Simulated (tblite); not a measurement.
## Geometry relaxation of C₄H₈O₂

The run: geometry relaxation of C₄H₈O₂, SMILES COCCC=O. Method and program: GFN2-xTB geometry optimisation, gas phase (tblite 0.8.0).

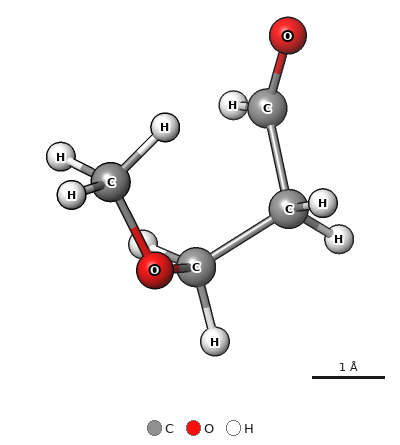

The structure as given in the input (ball-and-stick view, seen at a tilt). Bond lengths as drawn: C–C 1.52 to 1.53 Å, C–H 1.09 to 1.10 Å and C–O 1.22 to 1.44 Å.

### Input file
```
{"job": {"xc": "GFN2-xTB", "basis": "xTB", "kind": "relax"}, "charge": 0, "multiplicity": 1}
C      1.767200    -0.248300     0.482100
O      1.340100     0.317100    -0.767300
C      0.018400    -0.030200    -1.127800
C     -1.038600     0.694400    -0.296000
C     -1.523100    -0.216800     0.822400
O     -1.489300     0.085200     2.001100
H      2.832000    -0.062400     0.592200
H      1.589400    -1.320500     0.507500
H      1.249500     0.238100     1.316500
H     -0.102700     0.308300    -2.164000
H     -0.113000    -1.118300    -1.136200
H     -0.657200     1.613600     0.144500
H     -1.922800     0.918100    -0.888100
H     -1.950500    -1.178900     0.490700
```

The first line tells a small driver script what to run in tblite; the rest is the geometry in Å.

Launch command:
```bash
OMP_NUM_THREADS=1 python <driver script> task.json out
```

### What the program printed
```
step      E/eV     max force
  0    -564.20290    1.656
  1    -564.23857    1.974
  2    -564.26459    0.487
  3    -564.27140    0.304
  4    -564.28135    0.204
  5    -564.28550    0.168
  6    -564.28754    0.120
  7    -564.28870    0.075
  8    -564.28951    0.071
  9    -564.28994    0.054
 10    -564.29019    0.048
 11    -564.29043    0.046
 12    -564.29079    0.071
 13    -564.29135    0.089
 14    -564.29217    0.103
 15    -564.29332    0.118
 16    -564.29481    0.121
 17    -564.29657    0.166
 18    -564.29854    0.170
 19    -564.30048    0.143
 20    -564.30249    0.144
 21    -564.30531    0.116
 22    -564.30849    0.140
 23    -564.31069    0.151
 24    -564.31201    0.198
 25    -564.31474    0.176
 26    -564.31638    0.127
 27    -564.31857    0.099
 28    -564.31931    0.089
 29    -564.32121    0.097
 30    -564.32232    0.095
 31    -564.32337    0.076
 32    -564.32420    0.082
 33    -564.32508    0.087
 34    -564.32611    0.108
 35    -564.32710    0.095
 36    -564.32794    0.079
 37    -564.32878    0.076
 38    -564.32943    0.068
 39    -564.32987    0.069
 40    -564.33019    0.050
 41    -564.33046    0.045
 42    -564.33069    0.044
 43    -564.33093    0.054
 44    -564.33123    0.046
 45    -564.33163    0.052
 46    -564.33208    0.061
 47    -564.33255    0.055
 48    -564.33296    0.051
 49    -564.33327    0.040
 50    -564.33327    0.040
 51    -564.33340    0.030
 52    -564.33367    0.051
 53    -564.33372    0.052
 54    -564.33379    0.028
 55    -564.33391    0.023
 56    -564.33396    0.028
 57    -564.33404    0.021
 58    -564.33411    0.024
 59    -564.33418    0.033
 60    -564.33423    0.028
 61    -564.33428    0.021
 62    -564.33432    0.017
 63    -564.33436    0.023
 64    -564.33440    0.025
 65    -564.33444    0.016
 66    -564.33448    0.017
 67    -564.33453    0.018
 68    -564.33458    0.029
 69    -564.33464    0.029
 70    -564.33469    0.018
 71    -564.33473    0.014
 72    -564.33477    0.015
 73    -564.33479    0.016
 74    -564.33482    0.012
 75    -564.33484    0.012
 76    -564.33486    0.010
 77    -564.33488    0.010
 78    -564.33490    0.011
 79    -564.33492    0.016
 80    -564.33495    0.016
 81    -564.33497    0.010
 82    -564.33498    0.010
 83    -564.33500    0.010
 84    -564.33501    0.010
 85    -564.33502    0.007
 86    -564.33503    0.006
 87    -564.33503    0.005
 88    -564.33504    0.008
 89    -564.33504    0.008
 90    -564.33505    0.008
 91    -564.33506    0.007
 92    -564.33506    0.008
 93    -564.33507    0.010
 94    -564.33508    0.009
 95    -564.33509    0.007
 96    -564.33510    0.009
 97    -564.33511    0.011
 98    -564.33513    0.012
 99    -564.33514    0.010
100    -564.33514    0.008
101    -564.33515    0.006
102    -564.33515    0.005
103    -564.33516    0.005
104    -564.33516    0.004
```

### Trajectory as extended XYZ (Å, eV, eV/Å), 12 frames, from step=0 to step=104
```
14
Properties=species:S:1:pos:R:3:forces:R:3 step=0 energy=-564.20290
C     1.7672   -0.2483    0.4821   -0.3180   0.5570  -0.3880
O     1.3401    0.3171   -0.7673   -0.0160  -0.5490   0.4990
C     0.0184   -0.0302   -1.1278    0.4930   0.5480  -0.6210
C    -1.0386    0.6944   -0.2960   -0.5890  -0.8220   0.9600
C    -1.5231   -0.2168    0.8224    0.1190   1.0490   1.2760
O    -1.4893    0.0852    2.0011   -0.0700  -0.5320  -1.3270
H     2.8320   -0.0624    0.5922    0.0290   0.0870  -0.2150
H     1.5894   -1.3205    0.5075   -0.0870  -0.1860  -0.0170
H     1.2495    0.2381    1.3165   -0.0350  -0.1320  -0.0270
H    -0.1027    0.3083   -2.1640    0.2970   0.0030  -0.0150
H    -0.1130   -1.1183   -1.1362   -0.0800  -0.0770   0.2480
H    -0.6572    1.6136    0.1445    0.1430   0.0140  -0.1250
H    -1.9228    0.9181   -0.8881    0.0090   0.0440  -0.2160
H    -1.9505   -1.1789    0.4907    0.1050  -0.0050  -0.0330
14
Properties=species:S:1:pos:R:3:forces:R:3 step=9 energy=-564.28994
C     1.7483   -0.2425    0.4734    0.0020  -0.0220   0.0200
O     1.3375    0.2991   -0.7596    0.0080  -0.0120   0.0060
C     0.0271   -0.0174   -1.1379    0.0000  -0.0070   0.0240
C    -1.0491    0.6771   -0.2721    0.0040   0.0090   0.0140
C    -1.5246   -0.1997    0.8483   -0.0200  -0.0120   0.0110
O    -1.5008    0.0680    2.0160    0.0040   0.0230  -0.0390
H     2.8155   -0.0426    0.5501   -0.0130   0.0000   0.0140
H     1.5772   -1.3257    0.5083    0.0080   0.0130  -0.0130
H     1.2318    0.2243    1.3181   -0.0140  -0.0140  -0.0040
H    -0.0493    0.3268   -2.1708   -0.0130   0.0120  -0.0200
H    -0.1265   -1.1088   -1.1133   -0.0160   0.0130  -0.0300
H    -0.6442    1.6092    0.1259   -0.0140   0.0080  -0.0270
H    -1.9118    0.9031   -0.9029    0.0130  -0.0250   0.0330
H    -1.9318   -1.1717    0.4947    0.0510   0.0140   0.0110
14
Properties=species:S:1:pos:R:3:forces:R:3 step=18 energy=-564.29854
C     1.7291   -0.2677    0.4816    0.0060  -0.0600  -0.0030
O     1.3425    0.2710   -0.7613   -0.0390   0.0320   0.0340
C     0.0259   -0.0052   -1.1540   -0.0340  -0.0090   0.0560
C    -1.0389    0.6806   -0.2728   -0.0420   0.0370   0.0040
C    -1.4779   -0.1806    0.8736   -0.0550  -0.0200  -0.0070
O    -1.5303    0.1319    2.0296    0.0250  -0.0310  -0.1430
H     2.7876   -0.0331    0.5917   -0.0510  -0.0240   0.0040
H     1.5931   -1.3570    0.4958    0.0060   0.0300   0.0210
H     1.1757    0.1714    1.3204    0.0030  -0.0250  -0.0940
H    -0.0432    0.3774   -2.1731    0.0270   0.0280  -0.0440
H    -0.1661   -1.0910   -1.1731    0.0690   0.0040   0.0090
H    -0.6628    1.6440    0.0756   -0.0140  -0.0230   0.0180
H    -1.9321    0.8460   -0.8814    0.0340   0.0260  -0.0090
H    -1.8033   -1.1882    0.5252    0.0660   0.0350   0.1530
14
Properties=species:S:1:pos:R:3:forces:R:3 step=28 energy=-564.31931
C     1.6755   -0.3351    0.4853    0.0070   0.0140  -0.0070
O     1.3395    0.2480   -0.7498   -0.0630   0.0320   0.0170
C     0.0238    0.0295   -1.1854   -0.0390   0.0100  -0.0430
C    -1.0502    0.6802   -0.2956    0.0140   0.0030   0.0160
C    -1.3842   -0.1409    0.9152   -0.0680   0.0050   0.0060
O    -1.5811    0.2848    2.0188    0.0020   0.0010  -0.0210
H     2.7051   -0.0399    0.6769    0.0010  -0.0110   0.0410
H     1.6150   -1.4302    0.4555   -0.0510   0.0150  -0.0630
H     1.0346    0.0345    1.2930    0.0430  -0.0320   0.0100
H    -0.0104    0.4847   -2.1778    0.0140  -0.0170  -0.0270
H    -0.1878   -1.0474   -1.2835    0.0390  -0.0130   0.0310
H    -0.7345    1.6798    0.0063    0.0210   0.0200   0.0130
H    -1.9707    0.7792   -0.8795    0.0500  -0.0700   0.0210
H    -1.4752   -1.2277    0.6983    0.0310   0.0430   0.0080
14
Properties=species:S:1:pos:R:3:forces:R:3 step=37 energy=-564.32878
C     1.6547   -0.3518    0.4771    0.0240   0.0130   0.0010
O     1.3327    0.2978   -0.7264   -0.0480  -0.0220  -0.0070
C     0.0321    0.0464   -1.1885   -0.0400  -0.0080  -0.0230
C    -1.0541    0.6773   -0.3031    0.0100  -0.0120   0.0130
C    -1.3599   -0.1191    0.9322   -0.0270  -0.0020  -0.0180
O    -1.6159    0.3384    2.0106    0.0010   0.0080   0.0070
H     2.6792   -0.0733    0.7076    0.0730  -0.0160  -0.0040
H     1.5828   -1.4412    0.3743    0.0020  -0.0080  -0.0060
H     1.0091   -0.0292    1.3008   -0.0240  -0.0170   0.0060
H    -0.0058    0.4885   -2.1869    0.0250   0.0330   0.0130
H    -0.1512   -1.0360   -1.2819    0.0370  -0.0240   0.0350
H    -0.7537    1.6880   -0.0207   -0.0650   0.0290  -0.0260
H    -1.9817    0.7307   -0.8801    0.0300   0.0070   0.0220
H    -1.3690   -1.2171    0.7627    0.0030   0.0180  -0.0120
14
Properties=species:S:1:pos:R:3:forces:R:3 step=47 energy=-564.33255
C     1.6646   -0.3667    0.4724    0.0080   0.0120   0.0130
O     1.3323    0.3174   -0.7078   -0.0290   0.0160   0.0050
C     0.0365    0.0559   -1.1757   -0.0250   0.0170  -0.0250
C    -1.0690    0.6825   -0.3070    0.0100  -0.0170  -0.0160
C    -1.3646   -0.1027    0.9373    0.0260   0.0230  -0.0370
O    -1.6334    0.3616    2.0093   -0.0040  -0.0070   0.0110
H     2.6929   -0.1017    0.7021    0.0540  -0.0080   0.0000
H     1.5834   -1.4518    0.3369    0.0200  -0.0250  -0.0010
H     1.0234   -0.0668    1.3075   -0.0200  -0.0020   0.0420
H     0.0061    0.4938   -2.1759   -0.0070   0.0170  -0.0080
H    -0.1265   -1.0313   -1.2603   -0.0320   0.0220   0.0080
H    -0.8084    1.7107   -0.0457   -0.0020  -0.0330  -0.0170
H    -1.9940    0.6999   -0.8904    0.0250  -0.0140  -0.0010
H    -1.3442   -1.2012    0.7752   -0.0240  -0.0010   0.0260
14
Properties=species:S:1:pos:R:3:forces:R:3 step=56 energy=-564.33396
C     1.6690   -0.3701    0.4750    0.0020  -0.0100   0.0000
O     1.3281    0.3231   -0.6987    0.0080   0.0030   0.0070
C     0.0353    0.0604   -1.1752    0.0060   0.0000   0.0050
C    -1.0735    0.6812   -0.3108   -0.0080   0.0070  -0.0090
C    -1.3644   -0.0985    0.9371   -0.0030   0.0140  -0.0130
O    -1.6338    0.3702    2.0071    0.0030   0.0130   0.0250
H     2.7012   -0.1088    0.6989   -0.0070   0.0130  -0.0030
H     1.5923   -1.4549    0.3306   -0.0010  -0.0120  -0.0050
H     1.0312   -0.0809    1.3183    0.0120   0.0000   0.0020
H     0.0087    0.5022   -2.1743    0.0030   0.0000   0.0070
H    -0.1320   -1.0252   -1.2601    0.0080  -0.0050  -0.0160
H    -0.8209    1.7122   -0.0565   -0.0040  -0.0050   0.0020
H    -1.9960    0.6864   -0.8970   -0.0100  -0.0060  -0.0020
H    -1.3458   -1.1978    0.7836   -0.0080  -0.0130  -0.0010
14
Properties=species:S:1:pos:R:3:forces:R:3 step=66 energy=-564.33448
C     1.6720   -0.3732    0.4768    0.0010  -0.0050  -0.0020
O     1.3255    0.3249   -0.6925    0.0130   0.0100   0.0040
C     0.0353    0.0606   -1.1752    0.0140   0.0040   0.0060
C    -1.0786    0.6778   -0.3135    0.0000   0.0030  -0.0010
C    -1.3679   -0.0950    0.9387   -0.0040  -0.0070   0.0000
O    -1.6230    0.3801    2.0097    0.0060   0.0010  -0.0030
H     2.7037   -0.1062    0.6964   -0.0050  -0.0010   0.0040
H     1.5997   -1.4577    0.3281    0.0010  -0.0060  -0.0080
H     1.0379   -0.0905    1.3250    0.0000   0.0020  -0.0050
H     0.0136    0.5107   -2.1708   -0.0070  -0.0060   0.0040
H    -0.1261   -1.0252   -1.2713   -0.0110   0.0080   0.0080
H    -0.8293    1.7098   -0.0617    0.0020   0.0120  -0.0030
H    -2.0006    0.6787   -0.9002   -0.0070  -0.0130  -0.0070
H    -1.3628   -1.1953    0.7883   -0.0030  -0.0010   0.0040
14
Properties=species:S:1:pos:R:3:forces:R:3 step=75 energy=-564.33484
C     1.6758   -0.3771    0.4760   -0.0040   0.0010   0.0020
O     1.3271    0.3302   -0.6871    0.0040   0.0070   0.0040
C     0.0382    0.0649   -1.1719    0.0080  -0.0030   0.0020
C    -1.0827    0.6774   -0.3155   -0.0020   0.0000   0.0020
C    -1.3695   -0.0907    0.9401   -0.0030  -0.0070   0.0060
O    -1.6088    0.3884    2.0130    0.0040   0.0030  -0.0020
H     2.7062   -0.1086    0.7004   -0.0040  -0.0010  -0.0060
H     1.6068   -1.4607    0.3175    0.0010   0.0020  -0.0040
H     1.0400   -0.1024    1.3251   -0.0060  -0.0070   0.0050
H     0.0168    0.5154   -2.1673   -0.0020  -0.0060   0.0010
H    -0.1234   -1.0205   -1.2679    0.0030  -0.0050  -0.0020
H    -0.8448    1.7133   -0.0694    0.0020   0.0110  -0.0030
H    -2.0018    0.6613   -0.9068   -0.0090   0.0030  -0.0010
H    -1.3807   -1.1913    0.7916    0.0070   0.0020  -0.0040
14
Properties=species:S:1:pos:R:3:forces:R:3 step=85 energy=-564.33502
C     1.6751   -0.3795    0.4765   -0.0010   0.0010  -0.0010
O     1.3243    0.3381   -0.6796    0.0050  -0.0020  -0.0040
C     0.0388    0.0666   -1.1697    0.0030  -0.0010   0.0000
C    -1.0862    0.6785   -0.3179   -0.0010  -0.0020   0.0020
C    -1.3675   -0.0869    0.9406   -0.0060  -0.0040   0.0020
O    -1.5992    0.3929    2.0149    0.0020   0.0030  -0.0050
H     2.7045   -0.1097    0.7031   -0.0030   0.0000   0.0020
H     1.6100   -1.4615    0.3064    0.0030   0.0010  -0.0020
H     1.0375   -0.1166    1.3280    0.0000  -0.0030   0.0020
H     0.0181    0.5131   -2.1669    0.0020   0.0010   0.0010
H    -0.1173   -1.0200   -1.2628   -0.0040  -0.0010  -0.0010
H    -0.8518    1.7168   -0.0777   -0.0010   0.0020   0.0030
H    -2.0054    0.6554   -0.9089   -0.0030   0.0010  -0.0010
H    -1.3817   -1.1876    0.7918    0.0060   0.0030   0.0030
14
Properties=species:S:1:pos:R:3:forces:R:3 step=94 energy=-564.33508
C     1.6750   -0.3815    0.4765   -0.0020   0.0000  -0.0040
O     1.3234    0.3391   -0.6774    0.0030   0.0020  -0.0040
C     0.0386    0.0671   -1.1694    0.0030   0.0010  -0.0010
C    -1.0880    0.6787   -0.3193    0.0010  -0.0020   0.0040
C    -1.3662   -0.0849    0.9409   -0.0070  -0.0030   0.0050
O    -1.5975    0.3979    2.0139   -0.0020  -0.0010   0.0000
H     2.7028   -0.1083    0.7068   -0.0050   0.0010  -0.0010
H     1.6150   -1.4628    0.3006    0.0030  -0.0030   0.0040
H     1.0345   -0.1252    1.3280    0.0000  -0.0030   0.0000
H     0.0200    0.5135   -2.1665   -0.0020   0.0030  -0.0010
H    -0.1183   -1.0193   -1.2628    0.0020   0.0010   0.0000
H    -0.8561    1.7175   -0.0787    0.0040   0.0040  -0.0050
H    -2.0069    0.6539   -0.9106    0.0000  -0.0030   0.0020
H    -1.3768   -1.1862    0.7959    0.0030   0.0050   0.0000
14
Properties=species:S:1:pos:R:3:forces:R:3 step=104 energy=-564.33516
C     1.6746   -0.3852    0.4756    0.0000   0.0000  -0.0020
O     1.3234    0.3388   -0.6763   -0.0010   0.0030   0.0000
C     0.0387    0.0683   -1.1694    0.0000   0.0000   0.0000
C    -1.0885    0.6791   -0.3195    0.0010  -0.0010   0.0020
C    -1.3646   -0.0811    0.9434   -0.0040   0.0000   0.0000
O    -1.6011    0.4044    2.0141    0.0000   0.0020   0.0000
H     2.6990   -0.1050    0.7119   -0.0010  -0.0010   0.0020
H     1.6239   -1.4663    0.2947    0.0000   0.0000   0.0000
H     1.0282   -0.1383    1.3255    0.0000   0.0010  -0.0020
H     0.0201    0.5169   -2.1656    0.0020  -0.0010  -0.0010
H    -0.1181   -1.0180   -1.2647    0.0000   0.0000  -0.0010
H    -0.8594    1.7197   -0.0838    0.0000  -0.0010   0.0000
H    -2.0079    0.6489   -0.9101    0.0020   0.0000   0.0030
H    -1.3691   -1.1827    0.8023    0.0000   0.0000   0.0000
```

### Key numbers

```tsv
quantity	value
outcome	converged
total energy	−564.3352 eV
hardware	1 CPU thread, shared host
peak memory	0.18 GiB
```

The GFN2-xTB geometry optimisation behind this (14 atoms in its input) took 0.32 s (wall time) on one thread of Arm Neoverse V2. The machine was shared with other jobs.
